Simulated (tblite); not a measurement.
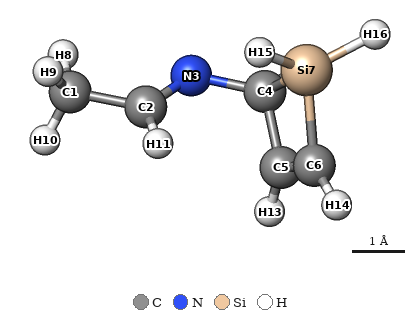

*The starting structure (ball-and-stick view, seen at a tilt; atoms are numbered from 1 in the order of the input).*

Bond lengths as drawn: C–C 1.35 to 1.53 Å, C–H 1.08 to 1.11 Å, C–N 1.29 to 1.48 Å, C–Si 1.87 to 1.90 Å and H–Si 1.49 to 1.50 Å.

# C5H9NSi: geometry relaxation

- system: C5H9NSi
- method: GFN2-xTB geometry optimisation, gas phase (tblite 0.8.0)

Input
```
{"job": {"xc": "GFN2-xTB", "basis": "xTB", "kind": "relax"}, "charge": 0, "multiplicity": 1}
C      2.822700    -0.350500    -0.088800
C      1.328500    -0.121500    -0.145100
N      0.532200    -1.088200     0.174500
C     -0.927000    -0.836600     0.105000
C     -1.388600    -0.025700    -1.105400
C     -2.064100     0.994900    -0.529000
Si    -1.743900     0.459100     1.232600
H      3.055300    -1.364200     0.225700
H      3.259600     0.358000     0.619000
H      3.227100    -0.159700    -1.075900
H      1.000500     0.880600    -0.441700
H     -1.453900    -1.805500     0.223600
H     -1.231000    -0.243100    -2.162400
H     -2.590500     1.847600    -0.936800
H     -0.838500     1.409900     1.944100
H     -2.996200     0.053700     1.949100
```

The first line tells a small driver script what to run in tblite; the rest is the geometry in Å.

Hardware: 1 CPU thread, shared host.

Launched with:
```bash
OMP_NUM_THREADS=1 python <driver script> task.json out
```

The program's output
```
step      E/eV     max force
  0    -539.94899    2.263
  1    -540.07506    1.698
  2    -540.12597    0.569
  3    -540.15131    0.483
  4    -540.18332    0.448
  5    -540.19667    0.352
  6    -540.21194    0.264
  7    -540.22014    0.218
  8    -540.22601    0.194
  9    -540.22884    0.132
 10    -540.23116    0.155
 11    -540.23345    0.139
 12    -540.23580    0.160
 13    -540.23774    0.123
 14    -540.23898    0.095
 15    -540.23968    0.086
 16    -540.24024    0.077
 17    -540.24089    0.083
 18    -540.24159    0.060
 19    -540.24217    0.062
 20    -540.24262    0.044
 21    -540.24310    0.064
 22    -540.24378    0.082
 23    -540.24473    0.103
 24    -540.24578    0.097
 25    -540.24680    0.078
 26    -540.24784    0.078
 27    -540.24894    0.083
 28    -540.25000    0.093
 29    -540.25089    0.084
 30    -540.25165    0.079
 31    -540.25248    0.083
 32    -540.25347    0.108
 33    -540.25456    0.092
 34    -540.25574    0.111
 35    -540.25710    0.121
 36    -540.25865    0.114
 37    -540.26011    0.086
 38    -540.26119    0.066
 39    -540.26189    0.062
 40    -540.26234    0.050
 41    -540.26253    0.110
 42    -540.26288    0.036
 43    -540.26305    0.032
 44    -540.26320    0.031
 45    -540.26336    0.034
 46    -540.26352    0.031
 47    -540.26367    0.037
 48    -540.26385    0.040
 49    -540.26406    0.042
 50    -540.26428    0.044
 51    -540.26445    0.032
 52    -540.26458    0.025
 53    -540.26472    0.029
 54    -540.26491    0.038
 55    -540.26512    0.042
 56    -540.26535    0.038
 57    -540.26560    0.036
 58    -540.26590    0.047
 59    -540.26624    0.042
 60    -540.26653    0.042
 61    -540.26676    0.041
 62    -540.26700    0.038
 63    -540.26733    0.054
 64    -540.26774    0.051
 65    -540.26812    0.040
 66    -540.26840    0.035
 67    -540.26859    0.033
 68    -540.26877    0.036
 69    -540.26894    0.030
 70    -540.26899    0.076
 71    -540.26922    0.033
 72    -540.26937    0.023
 73    -540.26962    0.029
 74    -540.26985    0.040
 75    -540.27011    0.044
 76    -540.27030    0.028
 77    -540.27041    0.020
 78    -540.27047    0.023
 79    -540.27054    0.027
 80    -540.27062    0.024
 81    -540.27071    0.016
 82    -540.27076    0.017
 83    -540.27079    0.014
 84    -540.27081    0.012
 85    -540.27084    0.010
 86    -540.27086    0.007
 87    -540.27086    0.006
 88    -540.27087    0.005
 89    -540.27087    0.005
 90    -540.27087    0.005
 91    -540.27088    0.006
 92    -540.27088    0.006
 93    -540.27089    0.004
 94    -540.27089    0.005
 95    -540.27090    0.005
 96    -540.27090    0.004
 97    -540.27090    0.004
 98    -540.27091    0.004
 99    -540.27091    0.002
```

Trajectory as extended XYZ (Å, eV, eV/Å), 12 frames, from step=0 to step=99
```
16
Properties=species:S:1:pos:R:3:forces:R:3 step=0 energy=-539.94899
C     2.8227   -0.3505   -0.0888   -0.7810   0.2700   0.1420
C     1.3285   -0.1215   -0.1451   -0.5810  -2.0460   0.7740
N     0.5322   -1.0882    0.1745   -0.2250   1.9790  -0.5760
C    -0.9270   -0.8366    0.1050    1.4170  -0.9390  -0.6340
C    -1.3886   -0.0257   -1.1054   -0.7540   0.6230   0.6680
C    -2.0641    0.9949   -0.5290    0.2680  -0.2130  -0.4690
Si   -1.7439    0.4591    1.2326   -0.4540   0.9140   0.9560
H     3.0553   -1.3642    0.2257   -0.1180   0.0480  -0.0530
H     3.2596    0.3580    0.6190    0.0100  -0.0550  -0.1280
H     3.2271   -0.1597   -1.0759    0.1890   0.0180  -0.0910
H     1.0005    0.8806   -0.4417   -0.0330  -0.1220  -0.0420
H    -1.4539   -1.8055    0.2236    0.5450   0.1970  -0.3990
H    -1.2310   -0.2431   -2.1624    0.0760  -0.0230   0.4670
H    -2.5905    1.8476   -0.9368    0.1130  -0.2710  -0.4160
H    -0.8385    1.4099    1.9441   -0.3130  -0.4870  -0.0810
H    -2.9962    0.0537    1.9491    0.6400   0.1070  -0.1180
16
Properties=species:S:1:pos:R:3:forces:R:3 step=9 energy=-540.22884
C     2.7911   -0.3554   -0.0816   -0.0200   0.0170  -0.0120
C     1.3180   -0.1452   -0.1330   -0.0290   0.0560   0.0060
N     0.5010   -1.0493    0.1796    0.0270   0.0820   0.0510
C    -0.9043   -0.8285    0.1014   -0.0130   0.0410  -0.1250
C    -1.4153   -0.0014   -1.0626    0.0400  -0.0130  -0.0440
C    -2.0796    1.0300   -0.5351    0.0490  -0.0650   0.0160
Si   -1.7562    0.5104    1.2495   -0.0490   0.0450  -0.0430
H     3.0271   -1.3709    0.2266   -0.0370   0.0550   0.0050
H     3.2394    0.3574    0.6118   -0.0090  -0.0520   0.0100
H     3.2178   -0.1622   -1.0665    0.0080  -0.0410   0.0180
H     1.0002    0.8580   -0.4609    0.0140  -0.0190  -0.0520
H    -1.3600   -1.8238    0.1305   -0.0700   0.0510   0.0190
H    -1.2283   -0.2447   -2.0992   -0.0010   0.0080  -0.0060
H    -2.5928    1.8201   -1.0664    0.0420  -0.0900   0.0270
H    -0.8399    1.3642    2.0020   -0.0040  -0.0690   0.0460
H    -2.9258    0.0502    1.9926    0.0540  -0.0070   0.0840
16
Properties=species:S:1:pos:R:3:forces:R:3 step=18 energy=-540.24159
C     2.7826   -0.3507   -0.0750    0.0100   0.0050  -0.0060
C     1.3126   -0.1266   -0.1403    0.0150  -0.0140  -0.0030
N     0.4987   -1.0245    0.1980    0.0210   0.0220  -0.0010
C    -0.9037   -0.8187    0.0937   -0.0200  -0.0080  -0.0530
C    -1.4052   -0.0015   -1.0763   -0.0040   0.0410  -0.0060
C    -2.0764    1.0241   -0.5465   -0.0300   0.0020   0.0130
Si   -1.7610    0.5099    1.2441   -0.0270   0.0380  -0.0370
H     2.9944   -1.3692    0.2387   -0.0090   0.0300   0.0230
H     3.2421    0.3520    0.6206   -0.0260  -0.0220   0.0030
H     3.2202   -0.1740   -1.0577    0.0130  -0.0160   0.0120
H     1.0002    0.8623   -0.5107   -0.0030  -0.0150  -0.0410
H    -1.3702   -1.8072    0.1273    0.0130  -0.0400   0.0080
H    -1.2166   -0.2416   -2.1143    0.0050   0.0140   0.0440
H    -2.5956    1.8059   -1.0831    0.0200  -0.0350   0.0420
H    -0.8379    1.3231    2.0290    0.0420   0.0160  -0.0020
H    -2.8918    0.0455    2.0410   -0.0210  -0.0200   0.0040
16
Properties=species:S:1:pos:R:3:forces:R:3 step=27 energy=-540.24894
C     2.7764   -0.3486   -0.0630    0.0280  -0.0060   0.0160
C     1.3097   -0.1192   -0.1836    0.0440  -0.0470   0.0260
N     0.4951   -0.9944    0.2085    0.0480   0.0100   0.0170
C    -0.9061   -0.8139    0.0902    0.0020  -0.0050  -0.0670
C    -1.4106    0.0099   -1.0728   -0.0030   0.0720  -0.0140
C    -2.1002    1.0188   -0.5334    0.0000   0.0390   0.0230
Si   -1.7657    0.5028    1.2531   -0.0030  -0.0150  -0.0610
H     2.9614   -1.3587    0.2913   -0.0030  -0.0070  -0.0100
H     3.2187    0.3565    0.6415   -0.0380   0.0400  -0.0430
H     3.2561   -0.2048   -1.0313    0.0030   0.0010   0.0390
H     1.0048    0.8390   -0.6319    0.0080  -0.0280  -0.0240
H    -1.3498   -1.8130    0.1205   -0.0370   0.0010  -0.0080
H    -1.1938   -0.2038   -2.1115   -0.0480  -0.0020   0.0460
H    -2.6190    1.8108   -1.0567    0.0250  -0.0740   0.0280
H    -0.8013    1.3013    2.0059   -0.0260   0.0150   0.0120
H    -2.8834    0.0264    2.0618   -0.0010   0.0070   0.0190
16
Properties=species:S:1:pos:R:3:forces:R:3 step=36 energy=-540.25865
C     2.7849   -0.3492   -0.0389    0.0180  -0.0140   0.0030
C     1.3233   -0.1515   -0.2388    0.0330  -0.0450  -0.0110
N     0.4978   -0.9831    0.2214    0.0440   0.0680   0.0060
C    -0.8979   -0.8023    0.0720   -0.0230   0.0020  -0.0590
C    -1.4069    0.0472   -1.0715   -0.1080   0.0140  -0.0340
C    -2.1177    1.0261   -0.5056   -0.0400   0.0310   0.0040
Si   -1.7656    0.4832    1.2684    0.0140   0.0120  -0.0810
H     2.9544   -1.3390    0.3752    0.0770   0.0290   0.0330
H     3.1708    0.4062    0.6479   -0.0130  -0.0400  -0.0230
H     3.3199   -0.2439   -0.9828   -0.0330  -0.0190   0.0270
H     1.0356    0.7483   -0.8013   -0.0480   0.0110  -0.0010
H    -1.3475   -1.7994    0.0763   -0.0190   0.0010   0.0120
H    -1.2229   -0.1492   -2.1196    0.0280   0.0060   0.0440
H    -2.6682    1.8083   -1.0112    0.0510  -0.0560   0.0340
H    -0.7982    1.2974    1.9975   -0.0040   0.0130   0.0550
H    -2.8693    0.0098    2.0995    0.0230  -0.0130  -0.0100
16
Properties=species:S:1:pos:R:3:forces:R:3 step=45 energy=-540.26336
C     2.7916   -0.3527   -0.0273    0.0060   0.0030  -0.0020
C     1.3316   -0.1725   -0.2637    0.0100  -0.0190   0.0010
N     0.4939   -0.9763    0.2219    0.0250   0.0170  -0.0070
C    -0.8998   -0.7946    0.0574   -0.0030   0.0030   0.0010
C    -1.4211    0.0604   -1.0776   -0.0150   0.0140  -0.0020
C    -2.1331    1.0305   -0.4978    0.0070   0.0170   0.0040
Si   -1.7589    0.4817    1.2691   -0.0140   0.0170  -0.0200
H     2.9815   -1.3220    0.4252   -0.0180   0.0150   0.0060
H     3.1524    0.4283    0.6434   -0.0040   0.0010  -0.0210
H     3.3425   -0.2682   -0.9632   -0.0140  -0.0130   0.0070
H     1.0482    0.7015   -0.8699    0.0070  -0.0010   0.0090
H    -1.3526   -1.7904    0.0619   -0.0030   0.0010   0.0090
H    -1.2359   -0.1249   -2.1266   -0.0020   0.0000   0.0110
H    -2.6894    1.8141   -0.9913    0.0210  -0.0250   0.0090
H    -0.8085    1.2993    2.0191    0.0040  -0.0020   0.0030
H    -2.8498   -0.0052    2.1081   -0.0070  -0.0270  -0.0080
16
Properties=species:S:1:pos:R:3:forces:R:3 step=54 energy=-540.26491
C     2.7929   -0.3542   -0.0246    0.0020   0.0100   0.0070
C     1.3360   -0.1780   -0.2783    0.0080  -0.0030   0.0130
N     0.4933   -0.9668    0.2218    0.0210  -0.0130   0.0140
C    -0.8990   -0.7853    0.0561    0.0020  -0.0120  -0.0030
C    -1.4240    0.0695   -1.0764   -0.0140   0.0170  -0.0040
C    -2.1333    1.0393   -0.4927   -0.0080   0.0080   0.0090
Si   -1.7596    0.4815    1.2728   -0.0110   0.0180  -0.0260
H     2.9736   -1.3060    0.4669    0.0000   0.0100  -0.0110
H     3.1471    0.4509    0.6204    0.0120   0.0010  -0.0190
H     3.3511   -0.3031   -0.9585   -0.0050  -0.0270   0.0150
H     1.0619    0.6839   -0.9036   -0.0160   0.0210  -0.0140
H    -1.3541   -1.7796    0.0668    0.0040  -0.0200  -0.0160
H    -1.2444   -0.1135   -2.1266    0.0020  -0.0030   0.0070
H    -2.6926    1.8207   -0.9867    0.0220  -0.0170   0.0260
H    -0.8130    1.2938    2.0329   -0.0130   0.0020   0.0060
H    -2.8435   -0.0440    2.0983   -0.0070   0.0080  -0.0010
16
Properties=species:S:1:pos:R:3:forces:R:3 step=63 energy=-540.26733
C     2.7952   -0.3516   -0.0265   -0.0030  -0.0020  -0.0030
C     1.3381   -0.1690   -0.2809    0.0120  -0.0190   0.0210
N     0.4967   -0.9552    0.2261    0.0230  -0.0190   0.0110
C    -0.8964   -0.7841    0.0563    0.0040   0.0000  -0.0150
C    -1.4221    0.0737   -1.0735   -0.0240   0.0450  -0.0170
C    -2.1224    1.0482   -0.4869   -0.0260   0.0100   0.0260
Si   -1.7653    0.4751    1.2763   -0.0040  -0.0050  -0.0160
H     2.9588   -1.2767    0.5200    0.0010   0.0310   0.0060
H     3.1775    0.4858    0.5597   -0.0210  -0.0250  -0.0320
H     3.3470   -0.3804   -0.9656   -0.0230   0.0060   0.0050
H     1.0584    0.6846   -0.9158    0.0280   0.0150  -0.0080
H    -1.3433   -1.7826    0.0549    0.0090  -0.0070   0.0140
H    -1.2508   -0.1109   -2.1244    0.0150   0.0010  -0.0060
H    -2.6773    1.8381   -0.9725    0.0290  -0.0340   0.0030
H    -0.8471    1.2915    2.0656    0.0030  -0.0090  -0.0010
H    -2.8545   -0.0774    2.0760   -0.0250   0.0130   0.0100
16
Properties=species:S:1:pos:R:3:forces:R:3 step=72 energy=-540.26937
C     2.7981   -0.3522   -0.0275    0.0060   0.0030  -0.0020
C     1.3444   -0.1682   -0.2914   -0.0040  -0.0050   0.0120
N     0.5003   -0.9410    0.2304   -0.0030  -0.0030   0.0060
C    -0.8929   -0.7807    0.0525   -0.0080   0.0020  -0.0020
C    -1.4202    0.0868   -1.0703   -0.0110   0.0100   0.0000
C    -2.1218    1.0535   -0.4731    0.0090   0.0130   0.0000
Si   -1.7770    0.4582    1.2839   -0.0070   0.0010  -0.0050
H     2.9508   -1.2269    0.5986    0.0070   0.0120  -0.0130
H     3.1974    0.5278    0.4762    0.0070   0.0070  -0.0080
H     3.3368   -0.4732   -0.9663    0.0170  -0.0070   0.0010
H     1.0782    0.6717   -0.9511   -0.0090  -0.0140   0.0100
H    -1.3269   -1.7849    0.0427   -0.0110   0.0020   0.0020
H    -1.2492   -0.0862   -2.1236    0.0200   0.0040   0.0040
H    -2.6653    1.8533   -0.9525   -0.0150  -0.0110  -0.0070
H    -0.8811    1.2734    2.0991    0.0170  -0.0150  -0.0020
H    -2.8792   -0.1022    2.0610   -0.0150   0.0020   0.0040
16
Properties=species:S:1:pos:R:3:forces:R:3 step=81 energy=-540.27071
C     2.8023   -0.3517   -0.0328   -0.0140   0.0060   0.0030
C     1.3451   -0.1720   -0.2853   -0.0120   0.0000   0.0040
N     0.4997   -0.9417    0.2400    0.0090   0.0000  -0.0130
C    -0.8936   -0.7785    0.0551    0.0070   0.0020   0.0020
C    -1.4132    0.0947   -1.0673    0.0100   0.0090   0.0030
C    -2.1218    1.0568   -0.4707   -0.0070  -0.0020   0.0050
Si   -1.7889    0.4522    1.2864   -0.0010   0.0010  -0.0090
H     2.9630   -1.2007    0.6255   -0.0010   0.0050  -0.0070
H     3.2117    0.5479    0.4259    0.0020   0.0030   0.0060
H     3.3304   -0.5134   -0.9721   -0.0130  -0.0070   0.0000
H     1.0748    0.6668   -0.9450    0.0010  -0.0160   0.0020
H    -1.3297   -1.7818    0.0368    0.0030   0.0050   0.0000
H    -1.2291   -0.0707   -2.1197    0.0050   0.0010   0.0070
H    -2.6700    1.8529   -0.9518    0.0050  -0.0090   0.0040
H    -0.8833    1.2470    2.1114   -0.0010  -0.0030  -0.0030
H    -2.9050   -0.0990    2.0520    0.0070   0.0030  -0.0050
16
Properties=species:S:1:pos:R:3:forces:R:3 step=90 energy=-540.27087
C     2.8012   -0.3503   -0.0323   -0.0020   0.0000   0.0000
C     1.3446   -0.1731   -0.2856   -0.0030  -0.0010   0.0000
N     0.5001   -0.9416    0.2423   -0.0020  -0.0030   0.0010
C    -0.8924   -0.7775    0.0550    0.0000   0.0000   0.0010
C    -1.4093    0.0985   -1.0663    0.0000   0.0000   0.0000
C    -2.1229    1.0566   -0.4693    0.0000  -0.0010   0.0040
Si   -1.7894    0.4506    1.2868   -0.0030   0.0020   0.0000
H     2.9618   -1.1935    0.6331    0.0000   0.0020   0.0000
H     3.2128    0.5530    0.4176    0.0000  -0.0010  -0.0020
H     3.3261   -0.5232   -0.9714    0.0010   0.0020   0.0000
H     1.0730    0.6601   -0.9510    0.0010   0.0010   0.0000
H    -1.3296   -1.7801    0.0339    0.0010   0.0010  -0.0010
H    -1.2217   -0.0643   -2.1183    0.0020   0.0020  -0.0020
H    -2.6729    1.8516   -0.9497    0.0050  -0.0020   0.0010
H    -0.8822    1.2422    2.1131   -0.0030   0.0000  -0.0040
H    -2.9066   -0.1000    2.0506    0.0040  -0.0010   0.0010
16
Properties=species:S:1:pos:R:3:forces:R:3 step=99 energy=-540.27091
C     2.8005   -0.3502   -0.0328    0.0010   0.0000   0.0010
C     1.3436   -0.1744   -0.2853    0.0010   0.0000   0.0000
N     0.4994   -0.9430    0.2431    0.0000  -0.0020   0.0010
C    -0.8929   -0.7780    0.0552    0.0010   0.0000  -0.0010
C    -1.4078    0.0992   -1.0660    0.0000   0.0010   0.0000
C    -2.1223    1.0565   -0.4690   -0.0020   0.0000   0.0010
Si   -1.7904    0.4497    1.2869   -0.0010   0.0010   0.0000
H     2.9624   -1.1913    0.6350    0.0000  -0.0010   0.0000
H     3.2117    0.5546    0.4142    0.0000   0.0000  -0.0020
H     3.3252   -0.5253   -0.9717   -0.0020   0.0010   0.0010
H     1.0713    0.6585   -0.9507    0.0010   0.0010   0.0000
H    -1.3308   -1.7802    0.0330    0.0000   0.0000   0.0000
H    -1.2176   -0.0611   -2.1180    0.0010  -0.0020   0.0000
H    -2.6707    1.8523   -0.9496    0.0010   0.0000   0.0000
H    -0.8842    1.2443    2.1112    0.0000   0.0000   0.0000
H    -2.9050   -0.1027    2.0530    0.0000   0.0000   0.0000
```

Key numbers

| quantity | value |
| --- | --- |
| outcome | converged |
| total energy | −540.2709 eV |
| wall time | 0.63 s |
| peak memory | 0.18 GiB |

Hardware: one thread of Arm Neoverse V1. The machine was shared with other jobs.
